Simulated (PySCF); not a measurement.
## NMR shielding calculation of Ge₂BNH₈

System: Ge₂BNH₈.
Method: GIAO B97-2/pcSseg-1 NMR shielding, non-relativistic, gas phase (PySCF 2.14.0).

Some settings of this run were made unusual or wrong on purpose. The geometry comes from this level: GFN2-xTB.

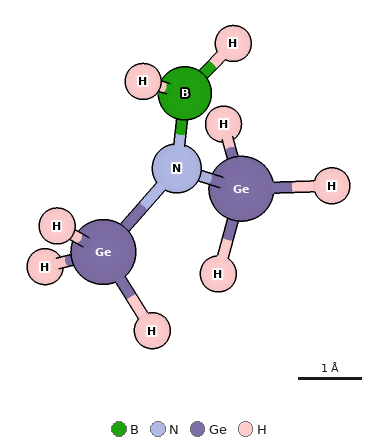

*The structure (ball-and-stick view, seen at a tilt). Sticks mark near contacts.*

Bond lengths as drawn: B–H 1.17 to 1.18 Å, B–N 1.40 Å, Ge–H 1.49 to 1.50 Å and Ge–N 1.84 to 1.85 Å.

What the run reported

| quantity | value |
| --- | --- |
| outcome | converged |
| total energy | −4239.048768 hartree |
| HOMO | −7.87 eV |
| LUMO | −0.17 eV |
| dipole moment | 1.45 D |
| isotropic shielding, B | 55.7 ppm |
| isotropic shielding, N | 162.5 ppm |
| isotropic shielding, Ge | 1426.2 to 1457.9 ppm |
| isotropic shielding, H | 26.5 to 27.3 ppm |
| hardware | 1 CPU thread, shared host |
| wall time | 14 s |
| peak memory | 0.71 GiB |

Some settings of this run were drawn to be unusual or wrong. It converged; results that depend on the unusual settings are not reference values. Spin–orbit coupling is left out, which matters for the heavy atoms.

Input file
```
{"job": {"kind": "nmr", "xc": "B97-2", "basis": "pcSseg-1", "pop": true, "scf": {"conv": 0.001, "max_cycle": 72}}, "charge": 0, "multiplicity": 1}
B     -0.348169     1.637755    -0.488884
N     -0.092422     0.320004    -0.095044
Ge    -1.403742    -0.941520     0.197774
Ge     1.644860    -0.260298     0.156019
H      0.555698     2.371282    -0.656197
H     -1.458284     1.987572    -0.645931
H     -1.272905    -1.445364     1.609038
H     -1.172763    -2.097089    -0.737517
H     -2.736133    -0.308094    -0.034778
H      2.407627    -0.133806    -1.128591
H      2.303265     0.569236     1.217750
H      1.574164    -1.700364     0.580336
```

The first line tells a small driver script what to run in PySCF; the rest is the geometry in Å.

Run as:
```bash
OMP_NUM_THREADS=1 python <driver script> task.json out
```

Output
```
final grid: 91256 points
cycle   1  E = -4238.9585894731  dE = -1.184e+00  |g| = 1.096e+00  |ddm| = 3.237e+00
cycle   2  E = -4238.8667312865  dE =  9.186e-02  |g| = 1.219e+00  |ddm| = 1.191e+00
cycle   3  E = -4239.0335767052  dE = -1.668e-01  |g| = 2.648e-01  |ddm| = 8.578e-01
cycle   4  E = -4239.0470970971  dE = -1.352e-02  |g| = 9.787e-02  |ddm| = 2.291e-01
cycle   5  E = -4239.0487617758  dE = -1.665e-03  |g| = 5.450e-03  |ddm| = 6.874e-02
cycle   6  E = -4239.0487679667  dE = -6.191e-06  |g| = 1.476e-03  |ddm| = 6.504e-03
converged SCF energy = -4239.0487679667

GIAO shielding tensors (ppm)
atom      isotropic    diamagn.    paramagn.     s11        s22        s33       span
  0 B       55.676     196.470    -140.794     21.274     38.063    107.690     86.416
  1 N      162.453     334.384    -171.932     44.805    167.793    274.760    229.954
  2 Ge    1426.163    2756.918   -1330.755   1265.316   1384.556   1628.617    363.301
  3 Ge    1457.913    2757.012   -1299.099   1368.048   1374.399   1631.292    263.244
  4 H       26.570      31.634      -5.063     23.764     25.327     30.620      6.856
  5 H       26.510      31.696      -5.186     23.870     25.498     30.161      6.292
  6 H       27.129      29.354      -2.224     20.331     23.389     37.668     17.337
  7 H       27.125      29.341      -2.216     20.347     23.345     37.684     17.337
  8 H       27.188      29.422      -2.234     20.675     22.387     38.501     17.826
  9 H       27.183      29.381      -2.198     20.486     22.481     38.582     18.095
 10 H       27.176      29.366      -2.190     20.484     22.470     38.574     18.090
 11 H       27.285      29.491      -2.206     19.829     24.927     37.099     17.269
```

Hardware used: one thread of Arm Neoverse V2. The machine was shared with other jobs.
